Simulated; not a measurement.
Run report: ZrTiN2, single-point calculation

System: ZrTiN2 (4 atoms in the cell).
Method: DFT PBE, scalar-relativistic, plane waves, PAW, spin-polarised.

The structure was made by a generator, so it may or may not be a known phase. Figures and captions count atoms from 1; the log counts them from 0 in places.

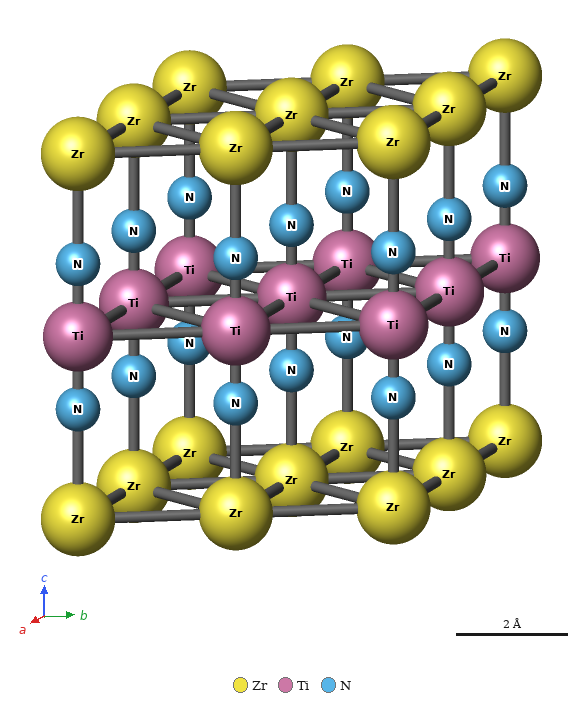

**Figure 1.** The input geometry (ball-and-stick view of the cell of the calculation, repeated 2 × 2 × 1, seen slightly off an axis).

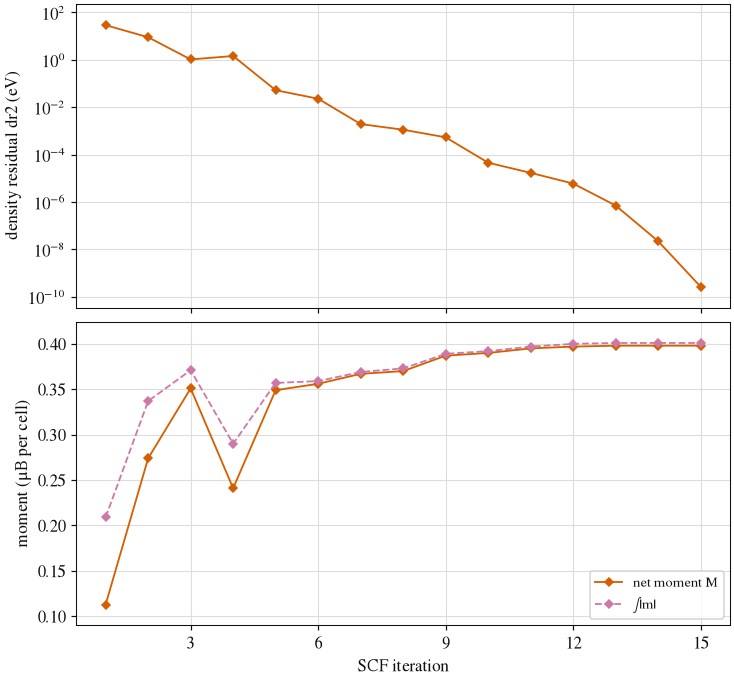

**Figure 2.** Convergence of the self-consistent field: density residual dr2 and magnetic moment against the SCF iteration. The residual falls almost steadily, with no more than small rises. The net moment goes from 0.1 to 0.4 μB per cell.

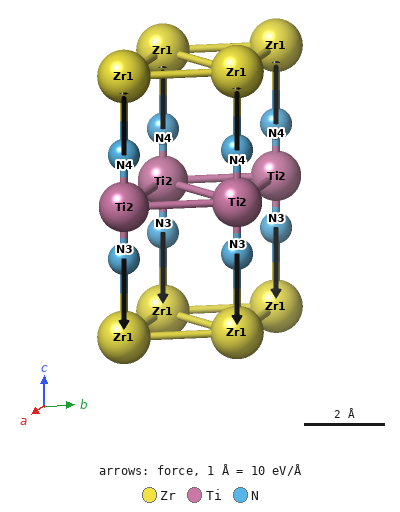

**Figure 3.** Forces on the atoms as black arrows (ball-and-stick view of the cell of the calculation, seen slightly off an axis; atoms are numbered from 1 in the order of the input). The largest act on N3, N4 (18.59 eV/Å). The geometry is not a stationary point of this energy.

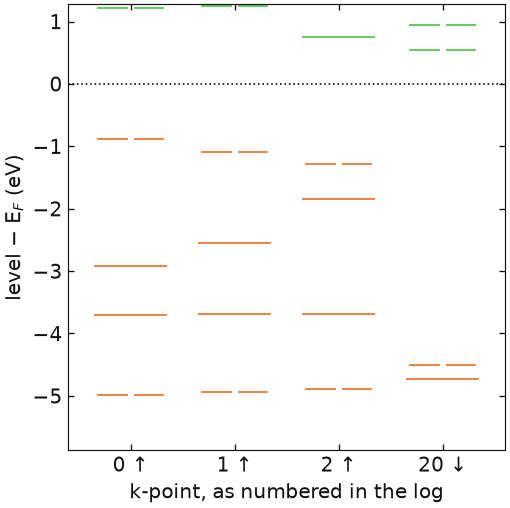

**Figure 4.** Kohn–Sham levels near the Fermi level (dotted) at the few k-points that the log prints; levels within 0.02 eV of each other stand side by side. The system is metallic on the full mesh.

The input and output of the run follow.

The input
```yaml
crystal:
  lattice:
    - [2.90277917, 0.0, 0.0]
    - [-1.45138958, 2.5138805, 0.0]
    - [0.0, 0.0, 6.79737577]
  atoms:
    - { symbol: Zr, position: [0.0, 0.0, 0.0] }
    - { symbol: Ti, position: [0.0, 0.0, 0.5], spin: 1.0 }
    - { symbol: "N", position: [0.0, 0.0, 0.30104132] }
    - { symbol: "N", position: [0.0, 0.0, 0.69895868] }
basis:
  ecutwfc: 420
kpoints:
  mp_grid: { grid: [6, 6, 4] }
hamiltonian:
  xc: pbe
scf:
  occupations: { method: gaussian, width: 0.1 }
  lower_state_search: "off"
output:
  forces: true
  stress: true
  eigenvalues: true
  populations: true
magnetization:
  spin_polarized: true
```

Run as:
```bash
dft run input.yaml --threads 1 --pin off --max-ram 2560MiB --backend cpu --events-out ev --progress --plain --runs-dir out
```

Output
```
Engine: dft, x86_64-unknown-linux-gnu
Pseudopotentials: kind: paw
Pseudopotential: Zr, paw, valence charge 12, recommended cutoff 420 eV (normal), Zr.paw
Pseudopotential: Ti, paw, valence charge 12, recommended cutoff 420 eV (normal), Ti.paw
Pseudopotential: N, paw, valence charge 5, recommended cutoff 420 eV (normal), N.paw
Functional definition: PBE
  parameter kappa = 0.804
  parameter beta = 0.06672455060314922
  exchange = pbe_x(kappa = kappa, mu = beta*pi^2/3)
  correlation = pbe_c(beta = beta)
Crystal: 4 atoms, lattice volume = 49.602 Å³
Basis set: ecut = 420 eV, 947 PW (Γ), exchange–correlation on 40×40×96 points (8 copies of the dense FFT grid, shifted against one another)
Bands: 22, of which v1, the nominal top of the filled ones, is band 17 counted from 1 (16 counted from 0)
Symmetry: 24 space group operations
Space group: P6/mmm (ITA 191), of the structure as read, at distance tolerance 3.7e-5 Å
Magnetic group: BNS 191.233 (UNI 1463), of the structure as read, at distance tolerance 3.7e-5 Å
k-points: 21 of 144
Non-local potential: Zr, projectors of the file, l = 0: 3, l = 1: 2, l = 2: 2, l = 3: 2
Non-local potential: Ti, projectors of the file, l = 0: 3, l = 1: 2, l = 2: 3, l = 3: 1
Non-local potential: N, projectors of the file, l = 0: 2, l = 1: 2, l = 2: 1
PAW form: soft (Blöchl's): semilocal exchange-correlation on the pseudo side does not see the compensation charge
PAW one-centre angular grid: Zr, 590 points (default); XC on 64 Gauss nodes
PAW one-centre angular grid: Ti, 590 points (default); XC on 64 Gauss nodes
PAW one-centre angular grid: N, 110 points (default); XC on 64 Gauss nodes
Initial density: superposition of atomic densities (chi_scale 0.1, normalization cell, long waves kept (reshape's long-wave potential 0.48 eV rms))
Starting moments: Σ|m| = 1 μB on 1 of 4 sites
Initial wavefunctions: pseudopotential atomic-orbital guess
Functional: x = pbe(κ = 0.804, μ = 0.2195149727645171), c = pbe(β = 0.06672455060314922)
SCF iter   1: F=—  HF=-7442.095665 eV  |F-HF|=—  |Δ(HF+E_count)|=         —  Δρ=7.45e-2 (↑7.45e-2 ↓6.11e-2)  dr2=2.91e1  dr2_m=5.65e-1  M=0.113 μB ∫|m|=0.209 μB  β_m=0.30  ethr=3.10e-3  ⟨swp⟩=5.0  Hψ=3692  notcnv=0
preconditioner: auto → Kerker (q_TF=auto, 2.562 Å⁻¹)  [metal: Δε(μ)=0.076 eV  Ē_g=8.072 eV  σ=0.100 eV  W_gap=0.41  n_scr=10 (ndim 8)  ℏωp=22.4 eV  f_vac=0.000  D(μ)=1.23/eV (n_scr^D=4)]
spin=Collinear: Kerker preconditioning applied to the charge; magnetization (m = ρ↑ − ρ↓) channel mixes plain (no charge-response kernel on spin).
SCF iter   2: F=—  HF=-7440.145235 eV  |F-HF|=—  |Δ(HF+E_count)|=    1.95e0  Δρ=4.48e-2 (↑3.88e-2 ↓4.48e-2)  dr2=8.99e0  dr2_m=2.33e-1  M=0.274 μB ∫|m|=0.337 μB  β_m=0.30  ethr=3.10e-3  ⟨swp⟩=2.0  Hψ=1828  notcnv=0  defer=20
SCF iter   3: F=—  HF=-7439.311293 eV  |F-HF|=—  |Δ(HF+E_count)|=   8.34e-1  Δρ=3.29e-2 (↑1.24e-2 ↓3.29e-2)  dr2=1.04e0  dr2_m=8.92e-2  M=0.351 μB ∫|m|=0.371 μB  β_m=0.30  ethr=3.10e-3  ⟨swp⟩=2.5  Hψ=1823  notcnv=0  defer=17
SCF iter   4: F=—  HF=-7439.225032 eV  |F-HF|=—  |Δ(HF+E_count)|=   8.63e-2  Δρ=2.58e-2 (↑2.58e-2 ↓1.04e-2)  dr2=1.45e0  dr2_m=8.59e-2  M=0.241 μB ∫|m|=0.290 μB  β_m=0.30  ethr=3.05e-3  ⟨swp⟩=2.2  Hψ=2029  notcnv=0  defer=19
SCF iter   5: F=—  HF=-7439.121870 eV  |F-HF|=—  |Δ(HF+E_count)|=   1.03e-1  Δρ=1.03e-2 (↑1.03e-2 ↓8.07e-3)  dr2=5.22e-2  dr2_m=2.66e-2  M=0.349 μB ∫|m|=0.357 μB  β_m=0.30  ethr=3.05e-3  ⟨swp⟩=2.2  Hψ=1266  notcnv=0  defer=18
SCF iter   6: F=—  HF=-7439.119693 eV  |F-HF|=—  |Δ(HF+E_count)|=   2.18e-3  Δρ=8.99e-3 (↑8.99e-3 ↓3.19e-3)  dr2=2.28e-2  dr2_m=1.50e-2  M=0.356 μB ∫|m|=0.359 μB  β_m=0.30  ethr=1.53e-4  ⟨swp⟩=2.1  Hψ=1734  notcnv=0  defer=17
SCF iter   7: F=—  HF=-7439.122536 eV  |F-HF|=—  |Δ(HF+E_count)|=   2.84e-3  Δρ=4.57e-3 (↑4.57e-3 ↓4.11e-3)  dr2=1.94e-3  dr2_m=7.77e-3  M=0.367 μB ∫|m|=0.369 μB  β_m=0.30  ethr=6.71e-5  ⟨swp⟩=2.1  Hψ=1571  notcnv=0  defer=17
Mixer restart at iter 7: flushing history
spin-set hold released at iteration 7 (site moments contracting): the magnetisation degrees of freedom join the quasi-Newton model from the next iteration; the mixer history was flushed
SCF iter   8: F=—  HF=-7439.123818 eV  |F-HF|=—  |Δ(HF+E_count)|=   1.28e-3  Δρ=3.56e-3 (↑3.56e-3 ↓2.86e-3)  dr2=1.12e-3  dr2_m=4.29e-3  M=0.370 μB ∫|m|=0.373 μB  β_m=0.65  ethr=5.69e-6  ⟨swp⟩=1.9  Hψ=1106  notcnv=0  defer=17
SCF iter   9: F=—  HF=-7439.125995 eV  |F-HF|=—  |Δ(HF+E_count)|=   2.18e-3  Δρ=4.54e-4 (↑4.13e-4 ↓4.54e-4)  dr2=5.36e-4  dr2_m=3.47e-5  M=0.387 μB ∫|m|=0.389 μB  β_m=0.61  ethr=3.31e-6  ⟨swp⟩=2.0  Hψ=1612  notcnv=0  defer=17
SCF iter  10: F=—  HF=-7439.126013 eV  |F-HF|=—  |Δ(HF+E_count)|=   1.88e-5  Δρ=2.66e-4 (↑2.66e-4 ↓1.70e-4)  dr2=4.54e-5  dr2_m=1.66e-5  M=0.390 μB ∫|m|=0.392 μB  β_m=0.80  ethr=1.58e-6  ⟨swp⟩=2.0  Hψ=1099  notcnv=0  defer=17
SCF iter  11: F=—  HF=-7439.126047 eV  |F-HF|=—  |Δ(HF+E_count)|=   3.34e-5  Δρ=1.30e-4 (↑1.30e-4 ↓9.39e-5)  dr2=1.69e-5  dr2_m=3.35e-6  M=0.395 μB ∫|m|=0.397 μB  β_m=0.87  ethr=1.34e-7  ⟨swp⟩=2.0  Hψ=1425  notcnv=0  defer=17
SCF iter  12: F=—  HF=-7439.126057 eV  |F-HF|=—  |Δ(HF+E_count)|=   1.03e-5  Δρ=5.92e-5 (↑2.97e-5 ↓5.92e-5)  dr2=5.98e-6  dr2_m=3.56e-7  M=0.397 μB ∫|m|=0.400 μB  β_m=0.93  ethr=4.96e-8  ⟨swp⟩=2.0  Hψ=1377  notcnv=0  defer=17
SCF iter  13: F=—  HF=-7439.126057 eV  |F-HF|=—  |Δ(HF+E_count)|=   5.55e-7  Δρ=1.83e-5 (↑8.43e-6 ↓1.83e-5)  dr2=7.06e-7  dr2_m=2.75e-8  M=0.398 μB ∫|m|=0.401 μB  β_m=0.85  ethr=1.76e-8  ⟨swp⟩=1.9  Hψ=1089  notcnv=0  defer=17
iter 14 did not close the SCF: its close was put off for a magnetic moment that had not settled (scf_convergence_deferred on its scf_iter line)
SCF iter  14: F=-7439.126057 eV  HF=-7439.126057 eV  |F-HF|=1.76e-8  |Δ(HF+E_count)|=   2.53e-9  Δρ=2.36e-6 (↑1.34e-6 ↓2.36e-6)  dr2=2.20e-8  dr2_m=4.82e-10  M=0.398 μB ∫|m|=0.401 μB  β_m=0.93  ethr=2.94e-10  ⟨swp⟩=4.9  Hψ=3636  notcnv=0
SCF iter  15: F=-7439.126057 eV  HF=-7439.126057 eV  |F-HF|=1.95e-10  |Δ(HF+E_count)|=  4.47e-10  Δρ=3.79e-7 (↑2.35e-7 ↓3.79e-7)  dr2=2.64e-10  dr2_m=1.60e-11  M=0.398 μB ∫|m|=0.401 μB  ethr=6.47e-11  ⟨swp⟩=2.0  Hψ=2466  notcnv=0
SCF 1 converged in 15 iterations: F = -7439.126057 eV  dr2 = 2.64e-10
  greatest PAW one-centre occupation: 1.000 electrons in one spin orbital (limit 2), on the Ti atom at site 1 (counted from 0), in its partial waves of l = 1
SCF converged after 15 iterations
Magnetization: 0.3985 μB (17.1992 up, 16.8008 down)
Absolute magnetization: 0.4008 μB (∫|ρ↑−ρ↓|, with the PAW one-centre terms)
Spin contamination: 0.0059 ħ² per cell (⟨S²⟩ above its minimum at these occupations)
Per-site moments (μB) at R_I (Å): [(0.013618666341262515, 0.8440950269139368), (0.07344434988864684, 0.5578637256485633), (0.005270351657877423, 0.5578637256485633), (0.005270351657877451, 0.5578637256485633)]
Free energy (F): -7439.126057 eV
Harris-Foulkes:  -7439.126057 eV  (|F-HF|=1.95e-10)
Internal energy: -7439.116595 eV  (E = F + TS)
E sigma→0 (E₀):  -7439.121326 eV
Entropy (-TS):   -0.009462 eV (-2.366 meV/atom)
Fermi energy:    13.679148 eV
--- Per-component energies (eV) ---
  E_band       = -217.747013
  E_kinetic    = 905.334630
  E_local      = -2163.804810  (includes V_loc(G=0)·N_el)
  E_nonlocal   = 198.406097
  E_hartree    = 812.021995
  E_xc         = -384.838265
  E_vxc        = -473.028168  (∫ρ·V_xc dr)
  E_paw        = -4268.585108  (= ΣΔE_a)
  E_vpaw       = -308.699307  (= ΣTr[D̂ρ^β])
  E_aug_tail   = 0.000333  (compensation charges beyond the density's cutoff)
  E_ewald      = -2537.651469
  E_smearing   = -0.009462  (= −TS)
  E_closure    = -0.000000  (closes the sum)
  Σ components = -7439.126057   (vs F -7439.126057, Δ=0.00e0)
--- Forces (eV/Å), atoms counted from 1 ---
  atom   1  Zr     0.00000000     0.00000000     0.00000000
  atom   2  Ti     0.00000000    -0.00000000     0.00000000
  atom   3  N      0.00000000     0.00000000   -18.59490796
  atom   4  N      0.00000000    -0.00000000    18.59490796
  max |Σ_I F_I| component: 3.55e-15 eV/Å
--- Stress (GPa, compression-positive) ---
       29.138074       0.000000       0.000000
       -0.000000      29.138074       0.000000
        0.000000       0.000000     189.325146
  P = ⅓ Tr σ = 82.5338 GPa (825.338 kbar)
--- Band table (eV; the first three rows and the last of 42) ---
  k-point 0 ↑: bands = ["-43.4505", "-34.9923", "-23.5504", "-18.6130", "-18.6130", "-13.5632", "-12.1035", "-12.1035", "-2.2703", "2.0653", "5.9197", "8.6879", "8.6879", "9.9726", "10.7553", "12.8040", "12.8040", "14.8928", "14.8928", "15.0921", "15.0921", "16.9185"]
  k-point 1 ↑: bands = ["-43.4505", "-34.9923", "-23.5500", "-18.6130", "-18.6130", "-13.5705", "-12.1036", "-12.1036", "-2.0137", "1.3496", "6.5358", "8.7351", "8.7351", "9.9925", "11.1230", "12.5927", "12.5927", "14.9200", "14.9200", "15.0630", "15.0630", "15.7612"]
  k-point 2 ↑: bands = ["-43.4505", "-34.9923", "-23.5495", "-18.6129", "-18.6129", "-13.5777", "-12.1037", "-12.1037", "-1.6657", "0.6529", "7.0219", "8.7854", "8.7854", "9.9985", "11.8287", "12.3968", "12.3968", "14.4247", "14.9731", "14.9731", "15.0082", "15.0082"]
  k-point 20 ↓: bands = ["-43.2001", "-34.6432", "-23.3876", "-18.7824", "-18.7824", "-13.3168", "-13.3168", "-13.1950", "-0.7583", "2.1784", "6.8625", "6.8625", "8.9463", "9.1821", "9.1821", "14.2195", "14.2195", "14.6299", "14.6299", "15.4386", "16.3519", "16.3519"]
--- Löwdin populations: 4 sites ---
  site symbol       q [e]    m [muB]
     0     Zr     11.6342     0.0406
     1     Ti     11.6406     0.3231
     2      N      5.3073     0.0137
     3      N      5.3073     0.0137
  spilling = 0.003251 (of n_electrons = 34.000000)
```

Key numbers

| quantity | value |
| --- | --- |
| outcome | converged |
| space group (tolerance 0.01 Å) | P6/mmm (191) |
| electrons treated | 34 |
| free energy | −7439.1261 eV |
| Fermi energy | 13.679 eV |
| gap on the k-point mesh | none (metallic) |
| net moment of the cell | 0.40 μB |
| integrated absolute moment | 0.40 μB |
| pressure | 82.53 GPa |
| largest force (length of the vector) | 18.595 eV/Å |
| hardware | 1 thread of Intel Xeon @ 2.50GHz (Skylake/Cascade Lake), 32 GiB of memory available, shared host |
| wall time | 5.4 s |
| peak memory | 0.41 GiB |
